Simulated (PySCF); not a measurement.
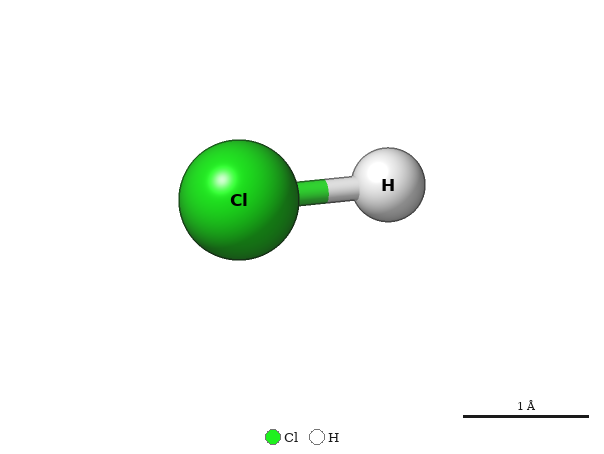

A ball-and-stick model of a molecule.

Computed geometry: PBE0-D4/def2-TZVP optimisation. No frequency run is at hand to confirm it as a minimum.

> Count the atoms of each element.

HCl, 2 atoms: 1 hydrogen and 1 chlorine.

> Count the bonded pairs by element.

1 Cl–H. Sticks follow a distance rule.

> Which point group does it belong to?

C∞v.

A run of the PBE0-D4/def2-TZVP relaxation behind this (2 atoms in its input) needed 2.1 s of wall time on 4 threads of Arm Neoverse V2. The host was shared with other jobs.
